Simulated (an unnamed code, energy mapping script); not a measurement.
**VN in the zinc-blende structure: exchange couplings from total energies**

Aim: the exchange couplings of VN in the zinc-blende structure from the energies of a few collinear orders, and the ordering temperature that they give.

Main program and level: unnamed code; PBE with U = 3.2 eV on V d, ortho-atomic projectors; plane waves, U on orthogonalised atomic orbitals unless named otherwise, collinear spin, no spin–orbit coupling.

## (1) Set-up

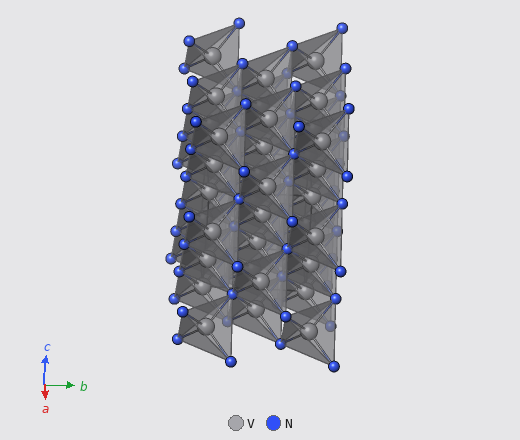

The starting structure, seen slightly off an axis (vanadium grey, nitrogen blue). 2×1×2 cells are drawn. This picture shows the conventional cell, with its axes. Some periodic images of atoms are drawn too.

This cell was built for the study (zincblende prototype, lattice guessed from radii), not taken from an experiment; the compound need not form in this structure.

The cell was relaxed beforehand in the unnamed code under PBE with U = 3.2 eV on V d, ortho-atomic projectors, from parallel moments.

A Hubbard U penalises fractional filling of the shell. It raises the cost of virtual hops to the neighbours, so couplings that rest on such hops usually weaken.

## (2) Probe run

One run in the crystal's own cell, under PBE with U = 2.88 eV on V d, ortho-atomic projectors, shows which elements keep a moment. Transition or f elements with 0.3 μB or more enter the spin model; moments induced on other atoms do not.

input.yaml reads:

```yaml
crystal:
  lattice:
    - [0.0, 2.296510482, 2.296510482]
    - [2.296510482, 0.0, 2.296510482]
    - [2.296510482, 2.296510482, 0.0]
  atoms:
    - { symbol: V, position: [0.0, 0.0, 0.0], spin: 2.0 }
    - { symbol: "N", position: [0.25, 0.25, 0.25] }
magnetization:
  spin_polarized: true
kpoints:
  mp_grid: { grid: [10, 10, 10] }
hamiltonian:
  xc: pbe
  hubbard:
    sites: [{ species: V, l: d, u_eff: 2.88 }]
    projectors: ortho-atomic
scf:
  occupations: { method: fermi_dirac, width: 0.05 }
output:
  eigenvalues: true
```

Launch:

```bash
$ dft run input.yaml --threads 4 --pin off --max-ram 8192MiB --backend cpu --events-out ev --progress --plain --runs-dir out
```

Numbers of over 12 decimals in the logs are rounded to 6 here.

What it wrote:

```text
Engine: dft, aarch64-unknown-linux-gnu
Pseudopotentials: kind: paw
Pseudopotential: V, paw, valence charge 13, recommended cutoff 420 eV (normal), V.paw
Pseudopotential: N, paw, valence charge 5, recommended cutoff 420 eV (normal), N.paw
Functional definition: PBE
  parameter kappa = 0.804
  parameter beta = 0.066725
  exchange = pbe_x(kappa = kappa, mu = beta*pi^2/3)
  correlation = pbe_c(beta = beta)
Crystal: 2 atoms, lattice volume = 24.223 Å³
Basis set: ecut = 420 eV, 459 PW (Γ)
Bands: 14, of which v1, the nominal top of the filled ones, is band 9 counted from 1 (8 counted from 0)
Symmetry: 24 space group operations
Space group: F-43m (ITA 216), of the structure as read, at distance tolerance 2.9e-5 Å
Magnetic group: BNS 216.74 (UNI 1576), of the structure as read, at distance tolerance 2.9e-5 Å
k-points: 47 of 1000 (time reversal used)
Non-local potential: V, projectors of the file, l = 0: 3, l = 1: 2, l = 2: 3, l = 3: 1
Non-local potential: N, projectors of the file, l = 0: 2, l = 1: 2, l = 2: 1
PAW form: soft (Blöchl's): semilocal exchange-correlation on the pseudo side does not see the compensation charge
PAW one-centre angular grid: V, 590 points (default); XC on 64 Gauss nodes
PAW one-centre angular grid: N, 110 points (default); XC on 64 Gauss nodes
Initial density: superposition of atomic densities (chi_scale 0.1, normalization cell, long waves kept (reshape's long-wave potential 0.00 eV rms))
Starting moments: Σ|m| = 2 μB on 1 of 2 sites
Initial wavefunctions: pseudopotential atomic-orbital guess
Functional: x = pbe(κ = 0.804, μ = 0.219515), c = pbe(β = 0.066725)
SCF iter   1: F=—  HF=-3295.301297 eV  |F-HF|=—  |Δ(HF+E_count)|=         —  Δρ=5.35e-2 (↑3.20e-2 ↓5.35e-2)  dr2=1.76e0  dr2_m=1.23e-1  M=2.000 μB ∫|m|=2.318 μB  β_m=1.00  ethr=3.10e-3  ⟨swp⟩=3.5  Hψ=5915  notcnv=0
preconditioner: auto → none  [metal: Δε(μ)=0.034 eV  Ē_g=9.673 eV  σ=0.050 eV  W_gap=0.17  n_scr=8 (ndim 8)  ℏωp=23.9 eV  f_vac=0.000  D(μ)=0.96/eV (n_scr^D=8)  sad-step TF]
SCF iter   2: F=—  HF=-3295.344471 eV  |F-HF|=—  |Δ(HF+E_count)|=   4.32e-2  Δρ=2.60e-2 (↑2.60e-2 ↓2.56e-2)  dr2=6.21e-1  dr2_m=2.39e-2  M=2.000 μB ∫|m|=2.505 μB  β_m=1.00  ethr=3.10e-3  ⟨swp⟩=2.1  Hψ=2490  notcnv=0  defer=52
SCF iter   3: F=—  HF=-3295.313623 eV  |F-HF|=—  |Δ(HF+E_count)|=   3.08e-2  Δρ=1.37e-2 (↑1.37e-2 ↓1.25e-2)  dr2=1.51e-1  dr2_m=2.57e-3  M=2.000 μB ∫|m|=2.533 μB  β_m=0.30  ethr=3.10e-3  ⟨swp⟩=2.5  Hψ=2101  notcnv=0  defer=52
SCF iter   4: F=—  HF=-3295.362206 eV  |F-HF|=—  |Δ(HF+E_count)|=   4.86e-2  Δρ=8.32e-3 (↑8.32e-3 ↓5.51e-3)  dr2=1.81e-2  dr2_m=2.14e-3  M=2.000 μB ∫|m|=2.544 μB  β_m=1.00  ethr=8.39e-4  ⟨swp⟩=2.1  Hψ=2070  notcnv=0  defer=52
[...]
SCF iter  11: F=—  HF=-3295.483679 eV  |F-HF|=—  |Δ(HF+E_count)|=   2.22e-4  Δρ=6.47e-4 (↑6.47e-4 ↓5.32e-4)  dr2=1.12e-4  dr2_m=4.38e-5  M=2.000 μB ∫|m|=2.528 μB  β_m=0.63  ethr=1.24e-6  ⟨swp⟩=2.0  Hψ=1762  notcnv=0  defer=52
SCF iter  12: F=—  HF=-3295.483746 eV  |F-HF|=—  |Δ(HF+E_count)|=   6.71e-5  Δρ=2.96e-4 (↑2.20e-4 ↓2.96e-4)  dr2=5.25e-6  dr2_m=1.33e-5  M=2.000 μB ∫|m|=2.522 μB  β_m=0.77  ethr=6.22e-7  ⟨swp⟩=2.5  Hψ=2072  notcnv=0  defer=52
SCF iter  13: F=—  HF=-3295.483770 eV  |F-HF|=—  |Δ(HF+E_count)|=   2.45e-5  Δρ=8.70e-5 (↑5.19e-5 ↓8.70e-5)  dr2=4.32e-7  dr2_m=1.03e-6  M=2.000 μB ∫|m|=2.518 μB  β_m=0.88  ethr=2.92e-8  ⟨swp⟩=2.0  Hψ=2125  notcnv=0  defer=52
iter 14 did not close the SCF: its close was put off for a magnetic moment that had not settled (scf_convergence_deferred on its scf_iter line)
SCF iter  14: F=-3295.483772 eV  HF=-3295.483772 eV  |F-HF|=4.99e-9  |Δ(HF+E_count)|=   1.40e-6  Δρ=8.00e-6 (↑5.89e-6 ↓8.00e-6)  dr2=1.99e-9  dr2_m=1.03e-8  M=2.000 μB ∫|m|=2.516 μB  β_m=0.88  ethr=5.56e-10  ⟨swp⟩=3.2  Hψ=4427  notcnv=0
SCF iter  15: F=-3295.483772 eV  HF=-3295.483772 eV  |F-HF|=2.50e-11  |Δ(HF+E_count)|=   1.24e-8  Δρ=4.46e-7 (↑3.34e-7 ↓4.46e-7)  dr2=4.00e-12  dr2_m=3.16e-11  M=2.000 μB ∫|m|=2.516 μB  ethr=1.10e-11  ⟨swp⟩=1.0  Hψ=3768  notcnv=0
SCF 1 converged in 15 iterations: F = -3295.483772 eV  dr2 = 4.00e-12
[...]
SCF converged after 15 iterations
Magnetization: 2.0000 μB (10.0000 up, 8.0000 down)
Absolute magnetization: 2.5163 μB (∫|ρ↑−ρ↓|, with the PAW one-centre terms)
Spin contamination: 0.0724 ħ² per cell (⟨S²⟩ above its minimum at these occupations)
Per-site moments (μB) at R_I (Å): [(1.626618, 0.820395), (-0.244531, 0.820395)]
Free energy (F): -3295.483772 eV
Harris-Foulkes:  -3295.483772 eV  (|F-HF|=2.50e-11)
Internal energy: -3295.482267 eV  (E = F + TS)
E sigma→0 (E₀):  -3295.483019 eV
Entropy (-TS):   -0.001505 eV (-0.753 meV/atom)
Fermi energy:    11.700405 eV
--- Per-component energies (eV) ---
  E_band       = -196.507689
  E_kinetic    = 464.797981
  E_local      = -1348.213478  (includes V_loc(G=0)·N_el)
  E_nonlocal   = 2.016377
  E_hartree    = 572.150838
  E_xc         = -189.463606
  E_vxc        = -240.245832  (∫ρ·V_xc dr)
  E_hubbard    = 2.160761  (on-site DFT+U / exact-exchange correction)
  E_vhub       = -0.844766  (the Hubbard potential's part of the band-sum identity)
  E_paw        = -1241.226639  (= ΣΔE_a)
  E_vpaw       = -218.320064  (= ΣTr[D̂ρ^β])
  E_aug_tail   = 0.000402  (compensation charges beyond the density's cutoff)
  E_ewald      = -1557.704901
  E_smearing   = -0.001505  (= −TS)
  E_closure    = -0.000000  (closes the sum)
  Σ components = -3295.483772   (vs F -3295.483772, Δ=0.00e0)
--- Band table (eV; the first three rows and the last of 94) ---
  k-point 0 ↑: bands = [... 5 lower, 7.5398, 7.5398, 7.5398, 10.5098, 10.5098, 13.8506, 16.7986, 16.7986, ... 1 higher]
  k-point 1 ↑: bands = [... 5 lower, 7.3300, 7.5849, 7.5849, 10.4974, 10.4974, 14.2798, 16.5415, 16.7135, ... 1 higher]
  k-point 2 ↑: bands = [... 5 lower, 6.9172, 7.6773, 7.6773, 10.5329, 10.5329, 14.8662, 16.3272, 16.4429, ... 1 higher]
  k-point 46 ↓: bands = [... 5 lower, 7.2338, 8.2970, 8.9399, 12.5744, 14.5205, 15.9223, 16.0611, 17.1107, ... 1 higher]
Occupation matrices written to <dir>
```

Elapsed: 1.5 s, on 4 threads of Arm Neoverse V2, shared host; peak memory 0.31 GiB; 4.5 s of CPU time.

Spin moment in the sphere by atom:

```tsv
atom	spin moment in the sphere (μB)
V1	1.63
N2	-0.24
```

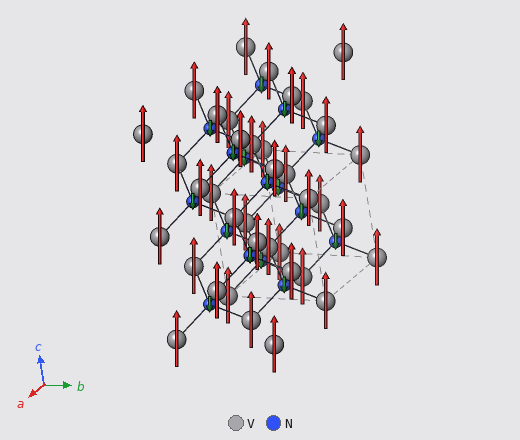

Spin moment in the sphere as arrows, the longest 1.63 μB. Up and down stand for the sign. Arrows give size and sign along the axis of quantisation, drawn up and down the page. Each arrow also spans its atom, so small moments look longer than they are. The two directions have two colours. Bonds to atoms that aren't drawn are left out. 2×1×2 conventional cells are drawn. Some periodic images of atoms are drawn too.

The run ends ferromagnetic; V carries the moments.

## (3) One set of occupation matrices for all orders

A corrected shell can settle in several orbital fillings. One parallel run, with an occupation width a fifth wider than the orders use, therefore is to supply the occupation matrices. All orders start from them.

input.yaml, the sections that differ from step 2:

```yaml
hamiltonian:
  xc: pbe
  hubbard:
    sites: [{ species: V, l: d, u_eff: 3.2 }]
    projectors: ortho-atomic
scf:
  occupations: { method: fermi_dirac, width: 0.06 }
# crystal, magnetization, kpoints, output: as in step 2
```

What it wrote:

```text
[...]
Crystal: 2 atoms, lattice volume = 24.223 Å³
Basis set: ecut = 420 eV, 459 PW (Γ)
Bands: 14, of which v1, the nominal top of the filled ones, is band 9 counted from 1 (8 counted from 0)
Symmetry: 24 space group operations
[...]
k-points: 47 of 1000 (time reversal used)
[...]
Starting moments: Σ|m| = 2 μB on 1 of 2 sites
[...]
SCF iter   1: F=—  HF=-3295.019717 eV  |F-HF|=—  |Δ(HF+E_count)|=         —  Δρ=5.45e-2 (↑3.20e-2 ↓5.45e-2)  dr2=1.82e0  dr2_m=1.26e-1  M=2.000 μB ∫|m|=2.334 μB  β_m=1.00  ethr=3.10e-3  ⟨swp⟩=3.5  Hψ=5906  notcnv=0
[...]
SCF iter  14: F=-3295.246566 eV  HF=-3295.246566 eV  |F-HF|=3.45e-9  |Δ(HF+E_count)|=   6.10e-7  Δρ=4.31e-6 (↑4.31e-6 ↓4.01e-6)  dr2=3.72e-9  dr2_m=3.06e-9  M=2.000 μB ∫|m|=2.529 μB  ethr=5.56e-10  ⟨swp⟩=3.3  Hψ=4166  notcnv=0
SCF 1 converged in 14 iterations: F = -3295.246566 eV  dr2 = 3.72e-9
[...]
SCF converged after 14 iterations
Magnetization: 2.0000 μB (10.0000 up, 8.0000 down)
Absolute magnetization: 2.5293 μB (∫|ρ↑−ρ↓|, with the PAW one-centre terms)
[...]
Per-site moments (μB) at R_I (Å): [(1.637152, 0.820395), (-0.250332, 0.820395)]
Free energy (F): -3295.246566 eV
[...]
Internal energy: -3295.243926 eV  (E = F + TS)
E sigma→0 (E₀):  -3295.245246 eV
Entropy (-TS):   -0.002640 eV (-1.320 meV/atom)
Fermi energy:    11.645637 eV
[...]
--- Band table (eV; the first three rows and the last of 94) ---
  k-point 0 ↑: bands = [... 5 lower, 7.5864, 7.5864, 7.5864, 10.3347, 10.3347, 13.8673, 16.8450, 16.8450, ... 1 higher]
  k-point 1 ↑: bands = [... 5 lower, 7.3743, 7.6282, 7.6282, 10.3268, 10.3268, 14.2981, 16.5873, 16.7584, ... 1 higher]
  k-point 2 ↑: bands = [... 5 lower, 6.9565, 7.7086, 7.7086, 10.3770, 10.3770, 14.8974, 16.3613, 16.4846, ... 1 higher]
  k-point 46 ↓: bands = [... 5 lower, 7.2789, 8.3242, 8.9620, 12.6638, 14.6391, 16.0117, 16.2095, 17.2219, ... 1 higher]
Occupation matrices written to <dir>
```

Elapsed: 1.3 s, on 4 threads; peak memory 0.3 GiB.

Numbers from this step:

| Quantity | Value |
| --- | --- |
| final state | ferromagnetic |
| electrons in the corrected shells | 3.576 e |
| largest moment | 1.637 μB |

## (4) Run 1 (parallel; cell A, 4 atoms)

Each cell gets its own parallel run on the same mesh, so that most of the mesh error cancels in the differences.

input.yaml reads:

```yaml
crystal:
  lattice:
    - [0.0, -2.296510482, -2.296510482]
    - [-2.296510482, 0.0, -2.296510482]
    - [2.296510482, 2.296510482, -4.593020964]
  atoms:
    - { symbol: V, position: [0.5, 0.5, 0.5], spin: 2.0 }
    - { symbol: V, position: [0.0, 0.0, 0.0], spin: 2.0 }
    - { symbol: "N", position: [0.125, 0.125, 0.625] }
    - { symbol: "N", position: [0.625, 0.625, 0.125] }
magnetization:
  spin_polarized: true
kpoints:
  mp_grid: { grid: [9, 9, 9] }
hamiltonian:
  xc: pbe
  hubbard:
    sites:
      - { species: V, l: d, u_eff: 3.2 }
      - { site: 0, l: d, u_eff: 3.2, starting_ns: [{ spin: up, occupation_matrix: v1_major }, { spin: down, occupation_matrix: v1_minor }] }
      - { site: 1, l: d, u_eff: 3.2, starting_ns: [{ spin: up, occupation_matrix: v1_major }, { spin: down, occupation_matrix: v1_minor }] }
    projectors: ortho-atomic
    occupation_matrices:
      v1_major:
        matrix:
          - [0.882, 0.0, 0.0, 0.0, 0.0]
          - [0.0, 0.392, 0.0, 0.0, 0.0]
          - [0.0, 0.0, 0.392, 0.0, 0.0]
          - [0.0, 0.0, 0.0, 0.882, 0.0]
          - [0.0, 0.0, 0.0, 0.0, 0.392]
      v1_minor:
        matrix:
          - [0.072, 0.0, 0.0, 0.0, 0.0]
          - [0.0, 0.165, 0.0, 0.0, 0.0]
          - [0.0, 0.0, 0.165, 0.0, 0.0]
          - [0.0, 0.0, 0.0, 0.072, 0.0]
          - [0.0, 0.0, 0.0, 0.0, 0.165]
scf:
  occupations: { method: fermi_dirac, width: 0.05 }
output:
  eigenvalues: true
  write_density: true
  write_potential: true
  elf: true
  volumetric_format: npy
```

What it wrote:

```text
[...]
Crystal: 4 atoms, lattice volume = 48.447 Å³
Basis set: ecut = 420 eV, 935 PW (Γ)
Bands: 24, of which v1, the nominal top of the filled ones, is band 18 counted from 1 (17 counted from 0)
Symmetry: 12 space group operations
[...]
k-points: 85 of 729 (time reversal used)
[...]
Starting moments: Σ|m| = 4 μB on 2 of 4 sites
[...]
SCF iter   1: F=—  HF=-6590.645779 eV  |F-HF|=—  |Δ(HF+E_count)|=         —  Δρ=5.36e-2 (↑4.67e-2 ↓5.36e-2)  dr2=3.73e0  dr2_m=3.84e-1  M=4.000 μB ∫|m|=4.644 μB  β_m=1.00  ethr=3.10e-3  ⟨swp⟩=3.4  Hψ=14159  notcnv=0
[...]
SCF iter  13: F=-6590.492516 eV  HF=-6590.492516 eV  |F-HF|=1.22e-8  |Δ(HF+E_count)|=   3.71e-7  Δρ=5.83e-6 (↑5.83e-6 ↓3.15e-6)  dr2=1.56e-8  dr2_m=5.35e-9  M=4.000 μB ∫|m|=5.059 μB  ethr=2.78e-10  ⟨swp⟩=5.2  Hψ=11754  notcnv=0
SCF 1 converged in 13 iterations: F = -6590.492516 eV  dr2 = 1.56e-8
[...]
SCF converged after 13 iterations
Magnetization: 4.0000 μB (20.0000 up, 16.0000 down)
Absolute magnetization: 5.0593 μB (∫|ρ↑−ρ↓|, with the PAW one-centre terms)
[...]
Per-site moments (μB) at R_I (Å): [(1.637096, 0.820395), (1.637096, 0.820395), (-0.250514, 0.820395), (-0.250514, 0.820395)]
Free energy (F): -6590.492516 eV
[...]
Internal energy: -6590.488903 eV  (E = F + TS)
E sigma→0 (E₀):  -6590.490709 eV
Entropy (-TS):   -0.003613 eV (-0.903 meV/atom)
Fermi energy:    11.621754 eV
[...]
--- Specified on-site occupations, and those of the state reported ---
  electrons in the specified blocks: 7.1580 specified, 7.1529 found
  site 0 (l=d) ↑: largest change of an orbital's occupation 0.0006; electrons 2.9400 specified, 2.9398 found; spectral distance 0.0011
[...]
site 1 (l=d) ↓: largest change of an orbital's occupation 0.0005; electrons 0.6390 specified, 0.6367 found; spectral distance 0.0010
[...]
--- Band table (eV; the first three rows and the last of 170) ---
  k-point 0 ↑: bands = [... 14 lower, 7.6883, 7.6883, 10.3350, 10.3350, 11.1339, 11.1339, 12.9223, 13.8668, ... 2 higher]
  k-point 1 ↑: bands = [... 14 lower, 7.6957, 7.6957, 10.3310, 10.3310, 11.0725, 11.0725, 13.0435, 14.0092, ... 2 higher]
  k-point 2 ↑: bands = [... 14 lower, 7.7137, 7.7137, 10.3272, 10.3272, 10.9142, 10.9142, 13.3826, 14.3854, ... 2 higher]
  k-point 84 ↓: bands = [... 14 lower, 8.8497, 8.8517, 13.1479, 13.1628, 14.8611, 14.9991, 15.6408, 15.7289, ... 2 higher]
Occupation matrices written to <dir>
```

The job ended after 6.5 s (4 threads; peak memory 0.52 GiB; 24 s of CPU time).

Spin moment in the sphere by atom:

```tsv
atom	spin moment in the sphere (μB)
V1	1.64
V2	1.64
N3	-0.25
N4	-0.25
```

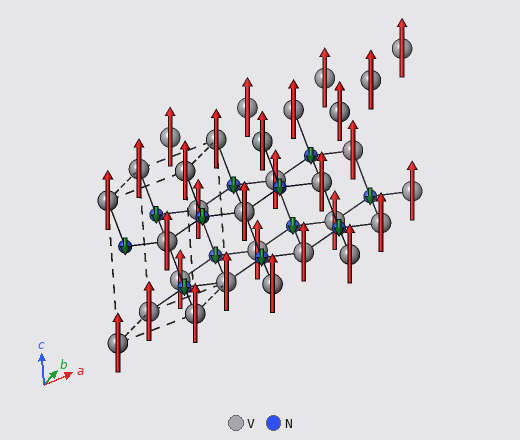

Spin moment in the sphere as arrows, the longest 1.64 μB. Up and down stand for the sign. Arrows give size and sign along the axis of quantisation, drawn up and down the page. Each arrow also spans its atom, so small moments look longer than they are. The two directions have two colours. Bonds to atoms that aren't drawn are left out. 3×2×1 cells are drawn. Some periodic images of atoms are drawn too.

The run ends ferromagnetic.

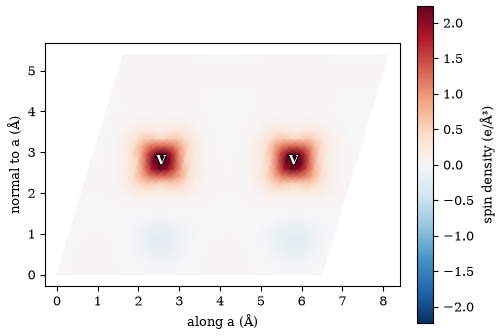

Spin density in the ac plane at fractional y = 0.000, with atoms of V within 0.2 Å of it. The map starts off the cell's origin, so that atoms lie inside it.

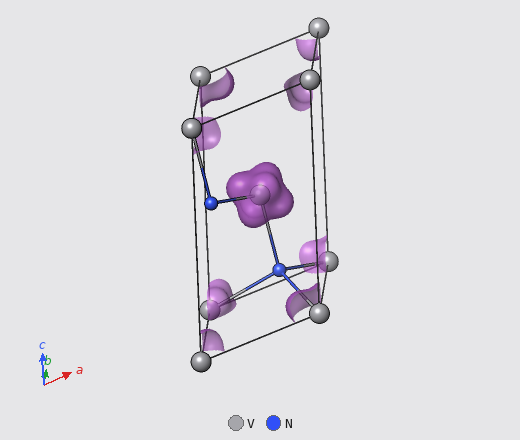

Surface of spin density = 0.38 e/Å³, which holds about 50 % of the integral of its size. Bonds to atoms that aren't drawn are left out.

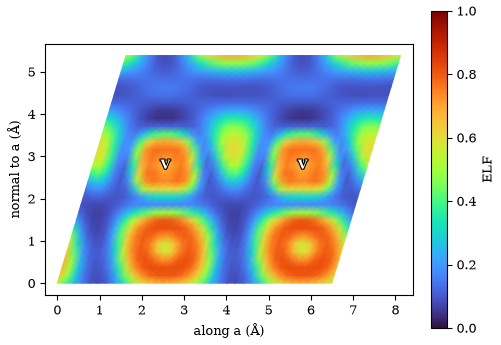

ELF in the ac plane at fractional y = 0.000, with atoms of V within 0.2 Å of it. It is the smooth field of the valence electrons, not physical close to the nuclei. The map starts off the cell's origin, so that atoms lie inside it.

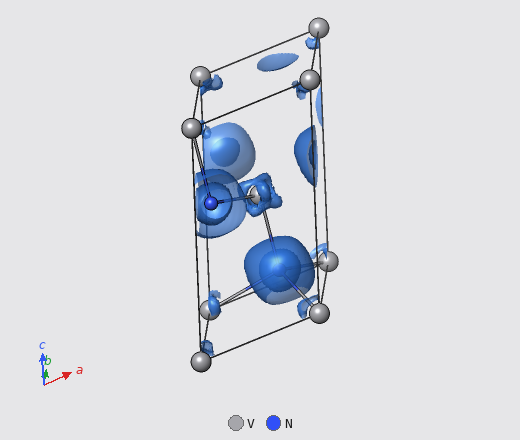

Surface of ELF = 0.76. Bonds to atoms that aren't drawn are left out.

(Continued in part 2 of 3.)

[Logs and program files are shortened in this print: banners, set-up blocks, solver, clock and traceback lines can be left out without a mark of their own.]

[Logs are printed without paths, hosts, clocks, repeated set-up lines and the standing remarks that a program may print on its own settings, such as how far it seeks lower states.]

[Hosts, paths, dates, database ids (printed as entryN), source tags and the programs' standing remarks are cut or masked in the printed files.]

[Where a cell is said to come from a database of computed structures, the database is the Materials Project.]
